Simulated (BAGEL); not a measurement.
# doublet [C2HAlCl2]+: levels of theory compared

Aim: a comparison of 4 runs (ROHF/6-31G*, UHF/6-31G*, ROHF/cc-pVDZ, UHF/cc-pVDZ) of doublet [C2HAlCl2]+. 

Program for the calculation: BAGEL 1.2.2.

1 further run of the same task is left out (set aside as unsound or not needed).

## 1. The molecule

[C2HAlCl2]+ has 6 atoms, charge +1, and is taken as a doublet. As SMILES of the parent species, `C#[C][Al]([Cl])[Cl]`. The shape comes from GFN2-xTB, which is rough for such elements, and wasn't checked as a minimum. That shape belongs to the parent species and isn't relaxed for this state.

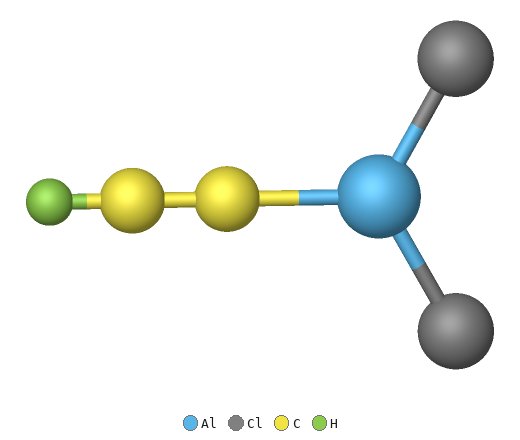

Viewed from a chosen angle; aluminium blue, chlorine grey, carbon yellow, hydrogen green.

## 2. The energy at ROHF/6-31G(d) (density fitting with qzvpp-jkfit, spherical functions) (run 1)

input.json

```json
{ "bagel": [

{
  "title": "molecule",
  "basis": "6-31gs.json",
  "df_basis": "qzvpp-jkfit",
  "angstrom": true,
  "geometry": [
    { "atom": "Al", "xyz": [       0.607070,       1.058280,       0.009680 ] },
    { "atom": "Cl", "xyz": [       2.632720,       1.030540,       0.052430 ] },
    { "atom": "Cl", "xyz": [      -0.444300,       2.791600,      -0.020450 ] },
    { "atom": "C", "xyz": [      -0.356700,      -0.622610,      -0.003850 ] },
    { "atom": "C", "xyz": [      -0.957480,      -1.671150,      -0.013890 ] },
    { "atom": "H", "xyz": [      -1.481300,      -2.586660,      -0.023920 ] }
  ]
},

{
  "title": "rohf",
  "charge": 1,
  "nopen": 1
},

{
  "title": "print",
  "file": "orbitals.molden",
  "orbitals": true
}

]}
```

The basis set 6-31G* is read from a file made from the Basis Set Exchange's data (not shown).

The run is started by

```
$ BAGEL_NUM_THREADS=1 BAGEL input.json > input.out
```

Log:

```text
* using 1 threads per process

  ===============================================================
  ===============================================================

  *** Geometry ***

  { "atom" : "Al", "xyz" : [      1.147196,      1.999859,      0.018293 ] },
  { "atom" : "Cl", "xyz" : [      4.975120,      1.947438,      0.099078 ] },
  { "atom" : "Cl", "xyz" : [     -0.839605,      5.275359,     -0.038645 ] },
  { "atom" : "C", "xyz" : [     -0.674065,     -1.176562,     -0.007275 ] },
  { "atom" : "C", "xyz" : [     -1.809375,     -3.158016,     -0.026248 ] },
  { "atom" : "H", "xyz" : [     -2.799251,     -4.888079,     -0.045202 ] },

  Number of auxiliary basis functions:      552

  Since a DF basis is specified, we compute 2- and 3-index integrals:
    o Being stored without compression. Storage requirement is 0.031 GB

  Number of basis functions:       84
  Number of electrons      :       60

    * METHOD: MOLECULE                             0.29

  *** Open-shell HF ***

  === Nuclear Repulsion ===
   273.6737246032

      * DIIS with orbital gradients will be used.

  === ROHF iteration (6-31gs.json) ===
      0      -1236.83741789          0.01977804           0.22
      1      -1236.92389547          0.00646000           0.21
      2      -1236.93317682          0.00253211           0.21
      3      -1236.93464770          0.00062968           0.21
      4      -1236.93478871          0.00023351           0.21
      5      -1236.93480750          0.00007285           0.21
      6      -1236.93481268          0.00004076           0.21
      7      -1236.93481476          0.00002409           0.21
      8      -1236.93481556          0.00001169           0.21
      9      -1236.93481580          0.00000166           0.21
     10      -1236.93481559          0.00000059           0.21
     11      -1236.93481558          0.00000020           0.22
     12      -1236.93481557          0.00000006           0.21
     13      -1236.93481557          0.00000002           0.21
     14      -1236.93481557          0.00000001           0.22
     15      -1236.93481557          0.00000001           0.21
    * SCF iteration converged.

    * S^2 (ROHF) is 0.7500

    * Permanent dipole moment:
           (    2.191165,     3.832978,     0.032070) a.u.

    * METHOD: ROHF                                 3.63

    * METHOD: PRINT                                0.01

  ===============================================================
```

Run time: 4.2 s. Hardware: 1 thread of Arm Neoverse V2, shared host; peak memory 0.14 GiB.

## 3. The energy at UHF/6-31G(d) (density fitting with qzvpp-jkfit, spherical functions) (run 2)

hf.json

```json
{ "bagel": [

{
  "title": "molecule",
  "basis": "6-31gs.json",
  "df_basis": "qzvpp-jkfit",
  "angstrom": true,
  "geometry": [
    { "atom": "Al", "xyz": [       0.607070,       1.058280,       0.009680 ] },
    { "atom": "Cl", "xyz": [       2.632720,       1.030540,       0.052430 ] },
    { "atom": "Cl", "xyz": [      -0.444300,       2.791600,      -0.020450 ] },
    { "atom": "C", "xyz": [      -0.356700,      -0.622610,      -0.003850 ] },
    { "atom": "C", "xyz": [      -0.957480,      -1.671150,      -0.013890 ] },
    { "atom": "H", "xyz": [      -1.481300,      -2.586660,      -0.023920 ] }
  ]
},

{
  "title": "uhf",
  "charge": 1,
  "nopen": 1
},

{
  "title": "print",
  "file": "orbitals.molden",
  "orbitals": true
}

]}
```

The basis set 6-31G* is read from a file made from the Basis Set Exchange's data (not shown).

The run is started by

```
$ BAGEL_NUM_THREADS=1 BAGEL hf.json > hf.out
```

Log:

```text
* using 1 threads per process

  ===============================================================
  ===============================================================

  *** Geometry ***

  { "atom" : "Al", "xyz" : [      1.147196,      1.999859,      0.018293 ] },
  { "atom" : "Cl", "xyz" : [      4.975120,      1.947438,      0.099078 ] },
  { "atom" : "Cl", "xyz" : [     -0.839605,      5.275359,     -0.038645 ] },
  { "atom" : "C", "xyz" : [     -0.674065,     -1.176562,     -0.007275 ] },
  { "atom" : "C", "xyz" : [     -1.809375,     -3.158016,     -0.026248 ] },
  { "atom" : "H", "xyz" : [     -2.799251,     -4.888079,     -0.045202 ] },

  Number of auxiliary basis functions:      552

  Since a DF basis is specified, we compute 2- and 3-index integrals:
    o Being stored without compression. Storage requirement is 0.031 GB

  Number of basis functions:       84
  Number of electrons      :       60

    * METHOD: MOLECULE                             0.30

  *** Open-shell HF ***

  === Nuclear Repulsion ===
   273.6737246032

      * DIIS with orbital gradients will be used.

  === UHF iteration (6-31gs.json) ===
      0      -1236.83741789          0.01977804           0.22
      1      -1236.92578032          0.00645470           0.22
      2      -1236.93524787          0.00252403           0.22
      3      -1236.93670433          0.00062877           0.21
      4      -1236.93687576          0.00023796           0.22
      5      -1236.93689414          0.00008465           0.22
      6      -1236.93690843          0.00005156           0.23
      7      -1236.93691465          0.00003376           0.21
      8      -1236.93692093          0.00001848           0.22
      9      -1236.93692668          0.00000399           0.22
     10      -1236.93692853          0.00000225           0.22
     11      -1236.93692985          0.00000182           0.22
     12      -1236.93693115          0.00000149           0.21
     13      -1236.93693332          0.00000121           0.21
     14      -1236.93693470          0.00000104           0.21
     15      -1236.93693513          0.00000090           0.21
     16      -1236.93693526          0.00000043           0.21
     17      -1236.93693525          0.00000017           0.21
     18      -1236.93693527          0.00000008           0.21
     19      -1236.93693527          0.00000003           0.21
     20      -1236.93693527          0.00000002           0.21
     21      -1236.93693527          0.00000001           0.21
     22      -1236.93693527          0.00000001           0.21
    * SCF iteration converged.

    * S^2 (UHF) is 0.7553

    * Permanent dipole moment:
           (    2.188347,     3.827994,     0.032024) a.u.

    * METHOD: UHF                                  5.17

    * METHOD: PRINT                                0.01

  ===============================================================
```

It took 5.7 s on 1 thread of Arm Neoverse V2, shared host; peak memory 0.14 GiB.

## 4. A single-point energy at ROHF/cc-pVDZ (density fitting with qzvpp-jkfit) (run 3)

hf.json: that of step 3 with these lines changed.

```diff
@@ -4,3 +4,3 @@
   "title": "molecule",
-  "basis": "6-31gs.json",
+  "basis": "cc-pvdz.json",
   "df_basis": "qzvpp-jkfit",
@@ -18,3 +18,3 @@
 {
-  "title": "uhf",
+  "title": "rohf",
   "charge": 1,
```

The basis set cc-pVDZ is read from a file made from the Basis Set Exchange's data (not shown).

The run is started by

```
$ BAGEL_NUM_THREADS=1 BAGEL hf.json > hf.out
```

Log:

```text
* using 1 threads per process

  ===============================================================
  ===============================================================

  *** Geometry ***

  { "atom" : "Al", "xyz" : [      1.147196,      1.999859,      0.018293 ] },
  { "atom" : "Cl", "xyz" : [      4.975120,      1.947438,      0.099078 ] },
  { "atom" : "Cl", "xyz" : [     -0.839605,      5.275359,     -0.038645 ] },
  { "atom" : "C", "xyz" : [     -0.674065,     -1.176562,     -0.007275 ] },
  { "atom" : "C", "xyz" : [     -1.809375,     -3.158016,     -0.026248 ] },
  { "atom" : "H", "xyz" : [     -2.799251,     -4.888079,     -0.045202 ] },

  Number of auxiliary basis functions:      552

  Since a DF basis is specified, we compute 2- and 3-index integrals:
    o Being stored without compression. Storage requirement is 0.033 GB

  Number of basis functions:       87
  Number of electrons      :       60

    * METHOD: MOLECULE                             0.27

  *** Open-shell HF ***

  === Nuclear Repulsion ===
   273.6737246032

      * DIIS with orbital gradients will be used.

  === ROHF iteration (cc-pvdz.json) ===
      0      -1236.88617211          0.01900279           0.23
      1      -1236.98097188          0.00734249           0.23
      2      -1236.99288597          0.00350056           0.23
      3      -1236.99555849          0.00069929           0.22
      4      -1236.99572217          0.00026892           0.22
      5      -1236.99574938          0.00006941           0.23
      6      -1236.99575466          0.00003653           0.23
      7      -1236.99575663          0.00002253           0.23
      8      -1236.99575722          0.00001220           0.23
      9      -1236.99575755          0.00000166           0.23
     10      -1236.99575732          0.00000052           0.23
     11      -1236.99575731          0.00000021           0.23
     12      -1236.99575731          0.00000005           0.23
     13      -1236.99575731          0.00000002           0.23
     14      -1236.99575731          0.00000001           0.23
     15      -1236.99575731          0.00000001           0.24
    * SCF iteration converged.

    * S^2 (ROHF) is 0.7500

    * Permanent dipole moment:
           (    2.123248,     3.713981,     0.031111) a.u.

    * METHOD: ROHF                                 3.87

    * METHOD: PRINT                                0.01

  ===============================================================
```

Run time: 4.5 s. Hardware: 1 thread of Arm Neoverse V2, shared host; peak memory 0.14 GiB.

## 5. The energy at UHF/cc-pVDZ (density fitting with qzvpp-jkfit) (run 4)

job.json

```json
{ "bagel" : [

{
  "title" : "molecule",
  "basis" : "cc-pvdz.json",
  "df_basis" : "qzvpp-jkfit",
  "angstrom" : "true",
  "geometry" : [
    { "atom" : "Al", "xyz" : [    0.607070,    1.058280,    0.009680 ] },
    { "atom" : "Cl", "xyz" : [    2.632720,    1.030540,    0.052430 ] },
    { "atom" : "Cl", "xyz" : [   -0.444300,    2.791600,   -0.020450 ] },
    { "atom" : "C", "xyz" : [   -0.356700,   -0.622610,   -0.003850 ] },
    { "atom" : "C", "xyz" : [   -0.957480,   -1.671150,   -0.013890 ] },
    { "atom" : "H", "xyz" : [   -1.481300,   -2.586660,   -0.023920 ] }
  ]
},
{
  "title" : "uhf",
  "charge" : 1,
  "nopen" : 1
},
{
  "title" : "print",
  "file" : "orbitals.molden",
  "orbitals" : "true"
}

]}
```

The basis set cc-pVDZ is read from a file made from the Basis Set Exchange's data (not shown).

The run is started by

```
$ BAGEL_NUM_THREADS=1 BAGEL job.json > job.out
```

Log:

```text
* using 1 threads per process

  ===============================================================
  ===============================================================

  *** Geometry ***

  { "atom" : "Al", "xyz" : [      1.147196,      1.999859,      0.018293 ] },
  { "atom" : "Cl", "xyz" : [      4.975120,      1.947438,      0.099078 ] },
  { "atom" : "Cl", "xyz" : [     -0.839605,      5.275359,     -0.038645 ] },
  { "atom" : "C", "xyz" : [     -0.674065,     -1.176562,     -0.007275 ] },
  { "atom" : "C", "xyz" : [     -1.809375,     -3.158016,     -0.026248 ] },
  { "atom" : "H", "xyz" : [     -2.799251,     -4.888079,     -0.045202 ] },

  Number of auxiliary basis functions:      552

  Since a DF basis is specified, we compute 2- and 3-index integrals:
    o Being stored without compression. Storage requirement is 0.033 GB

  Number of basis functions:       87
  Number of electrons      :       60

    * METHOD: MOLECULE                             0.28

  *** Open-shell HF ***

  === Nuclear Repulsion ===
   273.6737246032

      * DIIS with orbital gradients will be used.

  === UHF iteration (cc-pvdz.json) ===
      0      -1236.88617211          0.01900279           0.23
      1      -1236.98298654          0.00733876           0.23
      2      -1236.99512444          0.00349581           0.23
      3      -1236.99777307          0.00069864           0.23
      4      -1236.99797143          0.00027339           0.23
      5      -1236.99799953          0.00007950           0.23
      6      -1236.99801288          0.00004558           0.23
      7      -1236.99801775          0.00003117           0.23
      8      -1236.99802294          0.00001930           0.23
      9      -1236.99802888          0.00000393           0.23
     10      -1236.99803073          0.00000195           0.23
     11      -1236.99803185          0.00000158           0.23
     12      -1236.99803284          0.00000125           0.23
     13      -1236.99803491          0.00000084           0.23
     14      -1236.99803582          0.00000060           0.23
     15      -1236.99803601          0.00000045           0.23
     16      -1236.99803602          0.00000016           0.23
     17      -1236.99803603          0.00000008           0.23
     18      -1236.99803603          0.00000003           0.23
     19      -1236.99803603          0.00000001           0.23
     20      -1236.99803603          0.00000001           0.23
    * SCF iteration converged.

    * S^2 (UHF) is 0.7557

    * Permanent dipole moment:
           (    2.120789,     3.709622,     0.031072) a.u.

    * METHOD: UHF                                  5.02

    * METHOD: PRINT                                0.01

  ===============================================================
```

Wall time 5.7 s (1 thread of Arm Neoverse V2, shared host); peak memory 0.14 GiB.

## 6. All runs side by side

```
run                                                                level   energy (Eh)   ⟨S²⟩  wall time
  1  ROHF/6-31G* (density fitting with qzvpp-jkfit, spherical functions)  -1236.934816  0.750      4.2 s
  2   UHF/6-31G* (density fitting with qzvpp-jkfit, spherical functions)  -1236.936935  0.755      5.7 s
  3                      ROHF/cc-pVDZ (density fitting with qzvpp-jkfit)  -1236.995757  0.750      4.5 s
  4                       UHF/cc-pVDZ (density fitting with qzvpp-jkfit)  -1236.998036  0.756      5.7 s
```

## 7. Results

```
           quantity           value
run 4: total energy  -1236.99804 Eh
        run 4: ⟨S²⟩           0.756
```

Over the runs the total energy spans 1.720 eV. All runs together took 20 s, the longest 5.7 s.
